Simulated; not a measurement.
```xyz
22

Cu   -0.6661   -1.1550   -0.0526
N     1.1267   -0.2739    0.1304
C     2.5341   -0.4853    0.3225
C     0.5496    0.9290    0.0251
C     1.2817    2.2466    0.0870
N    -0.7750    0.8429   -0.1545
C    -1.6297    1.9888   -0.2799
H     3.1682   -0.0614   -0.4950
H     2.7416   -1.5737    0.3485
H     2.9257   -0.0659    1.2828
H     1.1954    2.7823   -0.8818
H     2.3547    2.1207    0.3194
H     0.8290    2.9060    0.8558
H    -2.6644    1.6595   -0.5021
H    -1.3297    2.6824   -1.1043
H    -1.6858    2.6107    0.6496
C    -2.2069   -2.4130   -0.1791
C    -1.0031   -3.1185   -0.0002
H    -2.8856   -2.2240    0.6706
H    -2.6621   -2.3122   -1.1795
H    -0.4874   -3.5869   -0.8564
H    -0.7107   -3.4990    0.9937
```

Geometry: PBE-D4/def2-SVP.

All numbers below come from an electronic-structure code, RKS PBE0-D4/def2-TZVP.

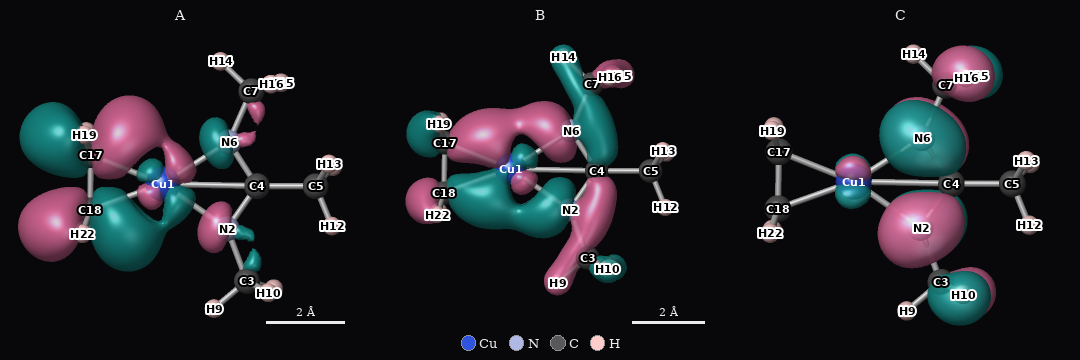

C6H13CuN2 (Cu(amdMe)(C2H4)). Three frontier orbitals at ±0.08 Å⁻³ᐟ² (teal and pink are the two phases), in no order.

> Which picture is the HOMO−1, the HOMO and the LUMO?

B is the HOMO−1 (−6.52 eV). Its weight (Hirshfeld) is mainly on Cu1 (about 40 %), N2 (about 15 %), N6 (about 15 %), C17 (about 5 %) and C18 (about 5 %). C is the HOMO (−5.15 eV). Its weight (Hirshfeld) is mainly on N6 (about 35 %) and N2 (about 30 %). A is the LUMO (−0.54 eV). By Hirshfeld shares it lies mainly on Cu1 (about 25 %), C18 (about 25 %) and C17 (about 25 %).

> What is the HOMO–LUMO gap?

4.61 eV between the orbital energies.

Timing: the PBE0-D4/def2-TZVP single point behind this (22 atoms in its input) took 2.2 s on one NVIDIA H100 GPU, with 2 threads of AMD EPYC 7R13. Launch command: `dft run in.yaml --threads 2 --pin off --events-out ev --progress --plain --max-ram 22528MiB --backend cuda --devices 0, --max-vram 18GiB`. The host and GPU were shared, so the time is rough. The program was a development build.
